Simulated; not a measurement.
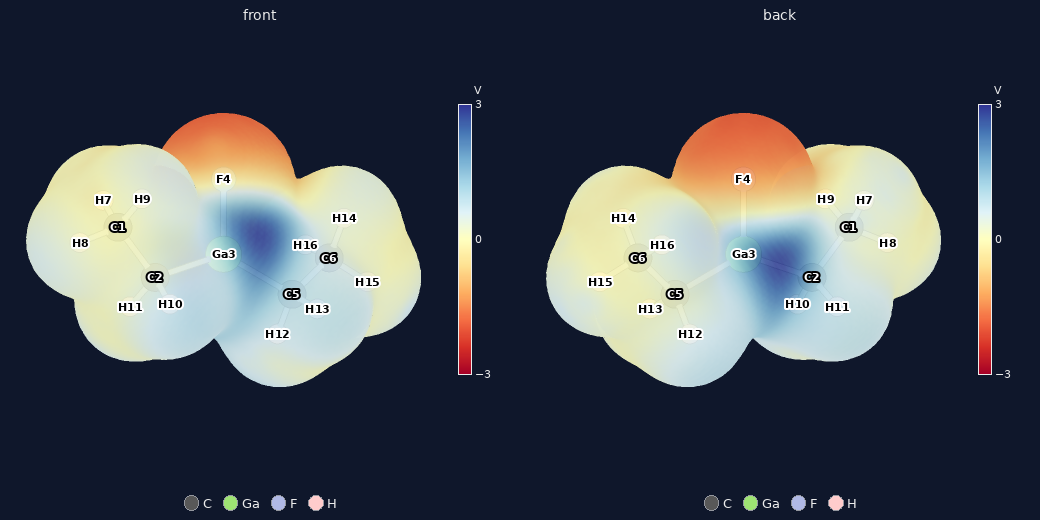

Figure 1: C$_{4}$H$_{10}$FGa (SMILES C[CH2][Ga]([F])[CH2]C). The molecular electrostatic potential painted on the density surface at 0.002 e/bohr³, seen from the front and from behind; red is negative and blue positive.

Geometry: PBE0-D4/def2-TZVP.

Theory: RKS PBE0-D4/def2-TZVPP.

```yaml
atoms:
  - { symbol: C, position_ang: [-1.3004, 2.1404, -1.5671] }
  - { symbol: C, position_ang: [-1.5382, 1.0370, -0.5424] }
  - { symbol: Ga, position_ang: [0.0715, 0.0200, -0.0502] }
  - { symbol: F, position_ang: [1.4664, 0.4194, -1.0786] }
  - { symbol: C, position_ang: [0.5061, -1.3326, 1.3096] }
  - { symbol: C, position_ang: [1.8767, -1.9793, 1.1427] }
  - { symbol: H, position_ang: [-0.8640, 1.7474, -2.4873] }
  - { symbol: H, position_ang: [-2.2327, 2.6489, -1.8302] }
  - { symbol: H, position_ang: [-0.6081, 2.8968, -1.1913] }
  - { symbol: H, position_ang: [-1.9769, 1.4389, 0.3775] }
  - { symbol: H, position_ang: [-2.2708, 0.3112, -0.9150] }
  - { symbol: H, position_ang: [-0.2901, -2.0850, 1.3031] }
  - { symbol: H, position_ang: [0.4251, -0.8391, 2.2854] }
  - { symbol: H, position_ang: [2.6755, -1.2354, 1.1485] }
  - { symbol: H, position_ang: [2.0809, -2.6952, 1.9444] }
  - { symbol: H, position_ang: [1.9562, -2.5158, 0.1947] }
```

**Which sites attract a positive test charge, and which a negative one?**

A positive charge is drawn to the negative regions and a negative charge to the positive ones. The most negative region (about −1.8 V) lies over F4, the most positive (about +2.8 V) over Ga3.

Cost: the PBE0-D4/def2-TZVPP single point behind this (16 atoms in its input) took 7.5 s of wall time on 4 threads of Arm Neoverse V2. Command: `dft run in.yaml --threads 4 --pin off --events-out ev --progress --plain --max-ram 11315MiB`. The host was shared, so the time is rough. The program was a development build.
